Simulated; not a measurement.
## Molecular dynamics, with input and output: ZrHBrCl4 (part 1 of 3)

ZrHBrCl4, computed with RKS BHLYP/def2-SVP.

It belongs to a series of runs on one base structure; here: dynamics from the highest image of the converged band. Figures and captions count atoms from 1; the log counts them from 0 in places.

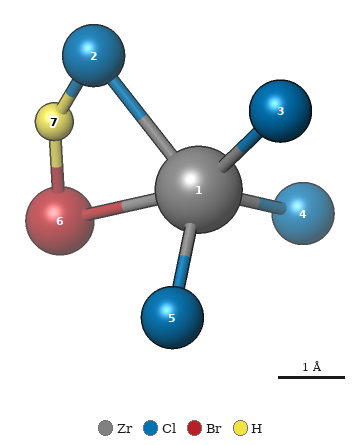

Figure 1. The input geometry (ball-and-stick view, seen at a tilt; atoms are numbered from 1 in the order of the input). Sticks mark near contacts.

Input file
```yaml
crystal:
  periodic: [false, false, false]
  atoms:
    - { symbol: Zr, position_ang: [-0.365493, 0.0, -0.006455] }
    - { symbol: Cl, position_ang: [0.063245, -4.0e-06, 2.565263] }
    - { symbol: Cl, position_ang: [1.961394, 3.0e-06, -0.204734] }
    - { symbol: Cl, position_ang: [-0.901809, 1.907095, -1.218206] }
    - { symbol: Cl, position_ang: [-0.901807, -1.907096, -1.218204] }
    - { symbol: Br, position_ang: [-2.823049, 3.0e-06, 1.33821] }
    - { symbol: H, position_ang: [-1.465381, 0.0, 2.382126] }
basis:
  gaussian: { orbitals: def2-SVP }
hamiltonian:
  xc: { name: BHLYP }
md:
  timestep: 0.5
  n_steps: 200
  ensemble: nve
  temperature: 300.0
  initial_velocities: maxwell_boltzmann
  seed: 5724
```

Machine: 4 threads of Intel Xeon (Granite Rapids), 32 GiB of memory available, shared host.

Launched with:
```bash
dft run input.yaml --threads 4 --pin off --max-ram 5120MiB --backend cpu --events-out ev --progress --plain --runs-dir out
```

The program's output
```
Engine: dft, x86_64-unknown-linux-gnu
Functional definition: BHLYP
  parameter a = 0.5
  exchange = (1 - a)*b88_x + a*exact_x
  correlation = lyp_c
1422 factors; integrals over basis functions are off by at most 3.1e-4 eV
mean field evaluation 1: about -121412.6717 eV, gradient 2.8e1 eV
mean field evaluation 2: about -121406.4718 eV, gradient 5.9e1 eV
mean field evaluation 4: about -121415.0926 eV, gradient 1.1e0 eV
mean field evaluation 8: about -121415.1824 eV, gradient 3.3e-2 eV
mean field evaluation 16: about -121415.1824 eV, gradient 3.9e-5 eV
mean field -121415.18238343 eV, -4461.9256544247 hartree, gradient 3.9e-5 eV, S^2 0.000000; 0 other end points of the search recorded, 0 dependent functions left out
the calculation of the forces begins
reference -121415.18261882 eV, -4461.9256630748 hartree; 58, 58 occupied and 82, 82 virtual orbitals, 1422 factors
md step     0: t =     0.00 fs  T =   300.0 K  F+E_penalty+E_count = -121415.18238343 eV  E_kin = 0.193890 eV  conserved = -121414.98849344 eV  (28 SCF iters)
these checks for a lower state are left out or cut short: starts, cluster_reference, orbital_swaps, neighbouring_geometries, increment
1422 factors; integrals over basis functions are off by at most 3.0e-4 eV
mean field -121415.18233025 eV, -4461.9256524704 hartree, gradient 1.7e-5 eV, S^2 0.000000; 0 other end points of the search recorded, 0 dependent functions left out
the calculation of the forces begins
reference -121415.18256562 eV, -4461.9256611198 hartree; 58, 58 occupied and 82, 82 virtual orbitals, 1422 factors
md step     1: t =     0.50 fs  T =   299.9 K  F+E_penalty+E_count = -121415.18233025 eV  E_kin = 0.193837 eV  conserved = -121414.98849369 eV  (26 SCF iters)
[... from here on the SCF iterations and repeated set-up lines of each step are left out, up to the last step ...]
md step     2: t =     1.00 fs  T =   299.6 K  F+E_penalty+E_count = -121415.18213323 eV  E_kin = 0.193640 eV  conserved = -121414.98849364 eV  (26 SCF iters)
md step     3: t =     1.50 fs  T =   299.1 K  F+E_penalty+E_count = -121415.18179359 eV  E_kin = 0.193300 eV  conserved = -121414.98849342 eV  (26 SCF iters)
md step     4: t =     2.00 fs  T =   298.3 K  F+E_penalty+E_count = -121415.18131436 eV  E_kin = 0.192821 eV  conserved = -121414.98849309 eV  (26 SCF iters)
md step     5: t =     2.50 fs  T =   297.4 K  F+E_penalty+E_count = -121415.18070021 eV  E_kin = 0.192208 eV  conserved = -121414.98849265 eV  (26 SCF iters)
md step     6: t =     3.00 fs  T =   296.2 K  F+E_penalty+E_count = -121415.17995754 eV  E_kin = 0.191465 eV  conserved = -121414.98849218 eV  (26 SCF iters)
md step     7: t =     3.50 fs  T =   294.9 K  F+E_penalty+E_count = -121415.17909406 eV  E_kin = 0.190602 eV  conserved = -121414.98849170 eV  (27 SCF iters)
md step     8: t =     4.00 fs  T =   293.4 K  F+E_penalty+E_count = -121415.17811886 eV  E_kin = 0.189628 eV  conserved = -121414.98849135 eV  (26 SCF iters)
md step     9: t =     4.50 fs  T =   291.7 K  F+E_penalty+E_count = -121415.17704140 eV  E_kin = 0.188551 eV  conserved = -121414.98849069 eV  (26 SCF iters)
md step    10: t =     5.00 fs  T =   289.9 K  F+E_penalty+E_count = -121415.17587261 eV  E_kin = 0.187383 eV  conserved = -121414.98849000 eV  (26 SCF iters)
md step    11: t =     5.50 fs  T =   288.0 K  F+E_penalty+E_count = -121415.17462382 eV  E_kin = 0.186134 eV  conserved = -121414.98848944 eV  (26 SCF iters)
md step    12: t =     6.00 fs  T =   286.0 K  F+E_penalty+E_count = -121415.17330612 eV  E_kin = 0.184817 eV  conserved = -121414.98848875 eV  (27 SCF iters)
md step    13: t =     6.50 fs  T =   283.8 K  F+E_penalty+E_count = -121415.17193100 eV  E_kin = 0.183443 eV  conserved = -121414.98848805 eV  (28 SCF iters)
md step    14: t =     7.00 fs  T =   281.6 K  F+E_penalty+E_count = -121415.17050977 eV  E_kin = 0.182022 eV  conserved = -121414.98848753 eV  (28 SCF iters)
md step    15: t =     7.50 fs  T =   279.4 K  F+E_penalty+E_count = -121415.16905280 eV  E_kin = 0.180566 eV  conserved = -121414.98848685 eV  (27 SCF iters)
md step    16: t =     8.00 fs  T =   277.1 K  F+E_penalty+E_count = -121415.16757047 eV  E_kin = 0.179084 eV  conserved = -121414.98848626 eV  (27 SCF iters)
md step    17: t =     8.50 fs  T =   274.8 K  F+E_penalty+E_count = -121415.16607244 eV  E_kin = 0.177586 eV  conserved = -121414.98848599 eV  (27 SCF iters)
md step    18: t =     9.00 fs  T =   272.4 K  F+E_penalty+E_count = -121415.16456679 eV  E_kin = 0.176081 eV  conserved = -121414.98848551 eV  (27 SCF iters)
md step    19: t =     9.50 fs  T =   270.1 K  F+E_penalty+E_count = -121415.16306161 eV  E_kin = 0.174577 eV  conserved = -121414.98848508 eV  (27 SCF iters)
md step    20: t =    10.00 fs  T =   267.8 K  F+E_penalty+E_count = -121415.16156391 eV  E_kin = 0.173079 eV  conserved = -121414.98848469 eV  (28 SCF iters)
md step    21: t =    10.50 fs  T =   265.5 K  F+E_penalty+E_count = -121415.16007992 eV  E_kin = 0.171596 eV  conserved = -121414.98848434 eV  (27 SCF iters)
md step    22: t =    11.00 fs  T =   263.2 K  F+E_penalty+E_count = -121415.15861554 eV  E_kin = 0.170131 eV  conserved = -121414.98848437 eV  (27 SCF iters)
md step    23: t =    11.50 fs  T =   261.0 K  F+E_penalty+E_count = -121415.15717507 eV  E_kin = 0.168691 eV  conserved = -121414.98848409 eV  (27 SCF iters)
md step    24: t =    12.00 fs  T =   258.8 K  F+E_penalty+E_count = -121415.15576343 eV  E_kin = 0.167280 eV  conserved = -121414.98848385 eV  (27 SCF iters)
md step    25: t =    12.50 fs  T =   256.7 K  F+E_penalty+E_count = -121415.15438482 eV  E_kin = 0.165901 eV  conserved = -121414.98848359 eV  (27 SCF iters)
md step    26: t =    13.00 fs  T =   254.6 K  F+E_penalty+E_count = -121415.15304337 eV  E_kin = 0.164560 eV  conserved = -121414.98848334 eV  (27 SCF iters)
md step    27: t =    13.50 fs  T =   252.6 K  F+E_penalty+E_count = -121415.15174318 eV  E_kin = 0.163260 eV  conserved = -121414.98848307 eV  (27 SCF iters)
md step    28: t =    14.00 fs  T =   250.7 K  F+E_penalty+E_count = -121415.15048850 eV  E_kin = 0.162006 eV  conserved = -121414.98848280 eV  (28 SCF iters)
md step    29: t =    14.50 fs  T =   248.8 K  F+E_penalty+E_count = -121415.14928381 eV  E_kin = 0.160801 eV  conserved = -121414.98848250 eV  (28 SCF iters)
md step    30: t =    15.00 fs  T =   247.0 K  F+E_penalty+E_count = -121415.14813378 eV  E_kin = 0.159652 eV  conserved = -121414.98848202 eV  (27 SCF iters)
md step    31: t =    15.50 fs  T =   245.3 K  F+E_penalty+E_count = -121415.14704391 eV  E_kin = 0.158562 eV  conserved = -121414.98848167 eV  (28 SCF iters)
md step    32: t =    16.00 fs  T =   243.8 K  F+E_penalty+E_count = -121415.14601967 eV  E_kin = 0.157538 eV  conserved = -121414.98848130 eV  (27 SCF iters)
md step    33: t =    16.50 fs  T =   242.3 K  F+E_penalty+E_count = -121415.14506711 eV  E_kin = 0.156586 eV  conserved = -121414.98848090 eV  (27 SCF iters)
md step    34: t =    17.00 fs  T =   240.9 K  F+E_penalty+E_count = -121415.14419268 eV  E_kin = 0.155712 eV  conserved = -121414.98848048 eV  (27 SCF iters)
md step    35: t =    17.50 fs  T =   239.7 K  F+E_penalty+E_count = -121415.14340320 eV  E_kin = 0.154923 eV  conserved = -121414.98848003 eV  (27 SCF iters)
md step    36: t =    18.00 fs  T =   238.6 K  F+E_penalty+E_count = -121415.14270580 eV  E_kin = 0.154226 eV  conserved = -121414.98847957 eV  (27 SCF iters)
md step    37: t =    18.50 fs  T =   237.7 K  F+E_penalty+E_count = -121415.14210792 eV  E_kin = 0.153629 eV  conserved = -121414.98847910 eV  (26 SCF iters)
md step    38: t =    19.00 fs  T =   236.9 K  F+E_penalty+E_count = -121415.14161721 eV  E_kin = 0.153139 eV  conserved = -121414.98847861 eV  (26 SCF iters)
md step    39: t =    19.50 fs  T =   236.4 K  F+E_penalty+E_count = -121415.14124155 eV  E_kin = 0.152763 eV  conserved = -121414.98847811 eV  (26 SCF iters)
md step    40: t =    20.00 fs  T =   236.0 K  F+E_penalty+E_count = -121415.14098898 eV  E_kin = 0.152511 eV  conserved = -121414.98847748 eV  (26 SCF iters)
md step    41: t =    20.50 fs  T =   235.8 K  F+E_penalty+E_count = -121415.14086814 eV  E_kin = 0.152391 eV  conserved = -121414.98847694 eV  (28 SCF iters)
md step    42: t =    21.00 fs  T =   235.8 K  F+E_penalty+E_count = -121415.14088774 eV  E_kin = 0.152411 eV  conserved = -121414.98847636 eV  (27 SCF iters)
md step    43: t =    21.50 fs  T =   236.1 K  F+E_penalty+E_count = -121415.14105712 eV  E_kin = 0.152581 eV  conserved = -121414.98847572 eV  (27 SCF iters)
md step    44: t =    22.00 fs  T =   236.6 K  F+E_penalty+E_count = -121415.14138629 eV  E_kin = 0.152911 eV  conserved = -121414.98847499 eV  (27 SCF iters)
md step    45: t =    22.50 fs  T =   237.4 K  F+E_penalty+E_count = -121415.14188629 eV  E_kin = 0.153412 eV  conserved = -121414.98847421 eV  (26 SCF iters)
md step    46: t =    23.00 fs  T =   238.4 K  F+E_penalty+E_count = -121415.14256920 eV  E_kin = 0.154096 eV  conserved = -121414.98847335 eV  (26 SCF iters)
md step    47: t =    23.50 fs  T =   239.8 K  F+E_penalty+E_count = -121415.14344847 eV  E_kin = 0.154976 eV  conserved = -121414.98847234 eV  (26 SCF iters)
md step    48: t =    24.00 fs  T =   241.5 K  F+E_penalty+E_count = -121415.14453916 eV  E_kin = 0.156068 eV  conserved = -121414.98847120 eV  (26 SCF iters)
md step    49: t =    24.50 fs  T =   243.5 K  F+E_penalty+E_count = -121415.14585820 eV  E_kin = 0.157388 eV  conserved = -121414.98847012 eV  (26 SCF iters)
md step    50: t =    25.00 fs  T =   245.9 K  F+E_penalty+E_count = -121415.14742376 eV  E_kin = 0.158955 eV  conserved = -121414.98846895 eV  (26 SCF iters)
md step    51: t =    25.50 fs  T =   248.8 K  F+E_penalty+E_count = -121415.14925551 eV  E_kin = 0.160788 eV  conserved = -121414.98846774 eV  (27 SCF iters)
md step    52: t =    26.00 fs  T =   252.1 K  F+E_penalty+E_count = -121415.15137388 eV  E_kin = 0.162907 eV  conserved = -121414.98846659 eV  (26 SCF iters)
md step    53: t =    26.50 fs  T =   255.8 K  F+E_penalty+E_count = -121415.15379881 eV  E_kin = 0.165333 eV  conserved = -121414.98846566 eV  (26 SCF iters)
md step    54: t =    27.00 fs  T =   260.1 K  F+E_penalty+E_count = -121415.15654806 eV  E_kin = 0.168083 eV  conserved = -121414.98846518 eV  (26 SCF iters)
md step    55: t =    27.50 fs  T =   264.8 K  F+E_penalty+E_count = -121415.15963420 eV  E_kin = 0.171169 eV  conserved = -121414.98846513 eV  (26 SCF iters)
md step    56: t =    28.00 fs  T =   270.1 K  F+E_penalty+E_count = -121415.16306191 eV  E_kin = 0.174596 eV  conserved = -121414.98846609 eV  (27 SCF iters)
md step    57: t =    28.50 fs  T =   276.0 K  F+E_penalty+E_count = -121415.16682268 eV  E_kin = 0.178354 eV  conserved = -121414.98846868 eV  (27 SCF iters)
md step    58: t =    29.00 fs  T =   282.2 K  F+E_penalty+E_count = -121415.17088854 eV  E_kin = 0.182416 eV  conserved = -121414.98847296 eV  (27 SCF iters)
md step    59: t =    29.50 fs  T =   288.9 K  F+E_penalty+E_count = -121415.17520739 eV  E_kin = 0.186727 eV  conserved = -121414.98847994 eV  (35 SCF iters)
md step    60: t =    30.00 fs  T =   295.8 K  F+E_penalty+E_count = -121415.17969452 eV  E_kin = 0.191205 eV  conserved = -121414.98848935 eV  (35 SCF iters)
md step    61: t =    30.50 fs  T =   302.8 K  F+E_penalty+E_count = -121415.18423075 eV  E_kin = 0.195729 eV  conserved = -121414.98850203 eV  (34 SCF iters)
md step    62: t =    31.00 fs  T =   309.7 K  F+E_penalty+E_count = -121415.18865906 eV  E_kin = 0.200142 eV  conserved = -121414.98851716 eV  (28 SCF iters)
md step    63: t =    31.50 fs  T =   316.0 K  F+E_penalty+E_count = -121415.19279222 eV  E_kin = 0.204258 eV  conserved = -121414.98853380 eV  (35 SCF iters)
md step    64: t =    32.00 fs  T =   321.6 K  F+E_penalty+E_count = -121415.19642849 eV  E_kin = 0.207878 eV  conserved = -121414.98855021 eV  (34 SCF iters)
md step    65: t =    32.50 fs  T =   326.2 K  F+E_penalty+E_count = -121415.19937982 eV  E_kin = 0.210816 eV  conserved = -121414.98856341 eV  (34 SCF iters)
md step    66: t =    33.00 fs  T =   329.5 K  F+E_penalty+E_count = -121415.20151422 eV  E_kin = 0.212944 eV  conserved = -121414.98857012 eV  (34 SCF iters)
md step    67: t =    33.50 fs  T =   331.5 K  F+E_penalty+E_count = -121415.20280535 eV  E_kin = 0.214239 eV  conserved = -121414.98856666 eV  (34 SCF iters)
md step    68: t =    34.00 fs  T =   332.4 K  F+E_penalty+E_count = -121415.20338167 eV  E_kin = 0.214831 eV  conserved = -121414.98855053 eV  (34 SCF iters)
md step    69: t =    34.50 fs  T =   332.7 K  F+E_penalty+E_count = -121415.20355682 eV  E_kin = 0.215035 eV  conserved = -121414.98852212 eV  (34 SCF iters)
md step    70: t =    35.00 fs  T =   333.2 K  F+E_penalty+E_count = -121415.20381999 eV  E_kin = 0.215335 eV  conserved = -121414.98848479 eV  (34 SCF iters)
md step    71: t =    35.50 fs  T =   334.7 K  F+E_penalty+E_count = -121415.20477528 eV  E_kin = 0.216328 eV  conserved = -121414.98844692 eV  (34 SCF iters)
md step    72: t =    36.00 fs  T =   338.2 K  F+E_penalty+E_count = -121415.20702178 eV  E_kin = 0.218604 eV  conserved = -121414.98841817 eV  (26 SCF iters)
md step    73: t =    36.50 fs  T =   344.4 K  F+E_penalty+E_count = -121415.21100410 eV  E_kin = 0.222596 eV  conserved = -121414.98840812 eV  (26 SCF iters)
md step    74: t =    37.00 fs  T =   353.5 K  F+E_penalty+E_count = -121415.21687012 eV  E_kin = 0.228448 eV  conserved = -121414.98842253 eV  (26 SCF iters)
md step    75: t =    37.50 fs  T =   365.0 K  F+E_penalty+E_count = -121415.22438747 eV  E_kin = 0.235926 eV  conserved = -121414.98846099 eV  (26 SCF iters)
md step    76: t =    38.00 fs  T =   378.2 K  F+E_penalty+E_count = -121415.23295441 eV  E_kin = 0.244438 eV  conserved = -121414.98851674 eV  (27 SCF iters)
md step    77: t =    38.50 fs  T =   391.7 K  F+E_penalty+E_count = -121415.24170829 eV  E_kin = 0.253130 eV  conserved = -121414.98857833 eV  (34 SCF iters)
md step    78: t =    39.00 fs  T =   403.9 K  F+E_penalty+E_count = -121415.24970277 eV  E_kin = 0.261070 eV  conserved = -121414.98863293 eV  (34 SCF iters)
md step    79: t =    39.50 fs  T =   413.8 K  F+E_penalty+E_count = -121415.25610282 eV  E_kin = 0.267432 eV  conserved = -121414.98867038 eV  (34 SCF iters)
md step    80: t =    40.00 fs  T =   420.3 K  F+E_penalty+E_count = -121415.26034450 eV  E_kin = 0.271660 eV  conserved = -121414.98868467 eV  (28 SCF iters)
md step    81: t =    40.50 fs  T =   423.3 K  F+E_penalty+E_count = -121415.26222856 eV  E_kin = 0.273554 eV  conserved = -121414.98867448 eV  (34 SCF iters)
md step    82: t =    41.00 fs  T =   422.9 K  F+E_penalty+E_count = -121415.26193891 eV  E_kin = 0.273296 eV  conserved = -121414.98864300 eV  (34 SCF iters)
md step    83: t =    41.50 fs  T =   419.9 K  F+E_penalty+E_count = -121415.25999567 eV  E_kin = 0.271399 eV  conserved = -121414.98859618 eV  (34 SCF iters)
md step    84: t =    42.00 fs  T =   415.6 K  F+E_penalty+E_count = -121415.25716435 eV  E_kin = 0.268624 eV  conserved = -121414.98854082 eV  (26 SCF iters)
md step    85: t =    42.50 fs  T =   411.4 K  F+E_penalty+E_count = -121415.25434370 eV  E_kin = 0.265859 eV  conserved = -121414.98848426 eV  (26 SCF iters)
md step    86: t =    43.00 fs  T =   408.5 K  F+E_penalty+E_count = -121415.25244691 eV  E_kin = 0.264013 eV  conserved = -121414.98843402 eV  (26 SCF iters)
md step    87: t =    43.50 fs  T =   408.3 K  F+E_penalty+E_count = -121415.25228500 eV  E_kin = 0.263888 eV  conserved = -121414.98839654 eV  (26 SCF iters)
md step    88: t =    44.00 fs  T =   411.7 K  F+E_penalty+E_count = -121415.25446107 eV  E_kin = 0.266084 eV  conserved = -121414.98837748 eV  (27 SCF iters)
md step    89: t =    44.50 fs  T =   419.1 K  F+E_penalty+E_count = -121415.25927829 eV  E_kin = 0.270896 eV  conserved = -121414.98838204 eV  (27 SCF iters)
md step    90: t =    45.00 fs  T =   430.5 K  F+E_penalty+E_count = -121415.26666610 eV  E_kin = 0.278253 eV  conserved = -121414.98841275 eV  (27 SCF iters)
md step    91: t =    45.50 fs  T =   445.1 K  F+E_penalty+E_count = -121415.27615950 eV  E_kin = 0.287672 eV  conserved = -121414.98848797 eV  (34 SCF iters)
md step    92: t =    46.00 fs  T =   461.5 K  F+E_penalty+E_count = -121415.28683277 eV  E_kin = 0.298266 eV  conserved = -121414.98856646 eV  (34 SCF iters)
md step    93: t =    46.50 fs  T =   477.8 K  F+E_penalty+E_count = -121415.29748948 eV  E_kin = 0.308833 eV  conserved = -121414.98865662 eV  (34 SCF iters)
md step    94: t =    47.00 fs  T =   492.1 K  F+E_penalty+E_count = -121415.30675835 eV  E_kin = 0.318017 eV  conserved = -121414.98874121 eV  (34 SCF iters)
md step    95: t =    47.50 fs  T =   502.2 K  F+E_penalty+E_count = -121415.31337913 eV  E_kin = 0.324580 eV  conserved = -121414.98879906 eV  (34 SCF iters)
md step    96: t =    48.00 fs  T =   507.1 K  F+E_penalty+E_count = -121415.31653388 eV  E_kin = 0.327726 eV  conserved = -121414.98880750 eV  (34 SCF iters)
md step    97: t =    48.50 fs  T =   506.6 K  F+E_penalty+E_count = -121415.31617398 eV  E_kin = 0.327420 eV  conserved = -121414.98875391 eV  (35 SCF iters)
md step    98: t =    49.00 fs  T =   502.2 K  F+E_penalty+E_count = -121415.31320411 eV  E_kin = 0.324561 eV  conserved = -121414.98864262 eV  (28 SCF iters)
md step    99: t =    49.50 fs  T =   496.5 K  F+E_penalty+E_count = -121415.30939545 eV  E_kin = 0.320894 eV  conserved = -121414.98850168 eV  (34 SCF iters)
md step   100: t =    50.00 fs  T =   492.9 K  F+E_penalty+E_count = -121415.30695122 eV  E_kin = 0.318576 eV  conserved = -121414.98837539 eV  (34 SCF iters)
md step   101: t =    50.50 fs  T =   494.4 K  F+E_penalty+E_count = -121415.30781684 eV  E_kin = 0.319505 eV  conserved = -121414.98831134 eV  (26 SCF iters)
md step   102: t =    51.00 fs  T =   502.3 K  F+E_penalty+E_count = -121415.31297360 eV  E_kin = 0.324638 eV  conserved = -121414.98833588 eV  (26 SCF iters)
md step   103: t =    51.50 fs  T =   516.2 K  F+E_penalty+E_count = -121415.32204454 eV  E_kin = 0.333602 eV  conserved = -121414.98844207 eV  (26 SCF iters)
md step   104: t =    52.00 fs  T =   533.5 K  F+E_penalty+E_count = -121415.33340463 eV  E_kin = 0.344813 eV  conserved = -121414.98859133 eV  (35 SCF iters)
md step   105: t =    52.50 fs  T =   550.9 K  F+E_penalty+E_count = -121415.34475506 eV  E_kin = 0.356021 eV  conserved = -121414.98873430 eV  (34 SCF iters)
md step   106: t =    53.00 fs  T =   564.8 K  F+E_penalty+E_count = -121415.35388581 eV  E_kin = 0.365057 eV  conserved = -121414.98882870 eV  (34 SCF iters)
md step   107: t =    53.50 fs  T =   573.2 K  F+E_penalty+E_count = -121415.35932217 eV  E_kin = 0.370468 eV  conserved = -121414.98885450 eV  (34 SCF iters)
```

Run time: the BHLYP/def2-SVP dynamics run behind this (7 atoms in its input) took 7.6 min on 4 threads of Intel Xeon 6975P-C (Granite Rapids). The machine was shared, so the time is rough. The program was a development build.
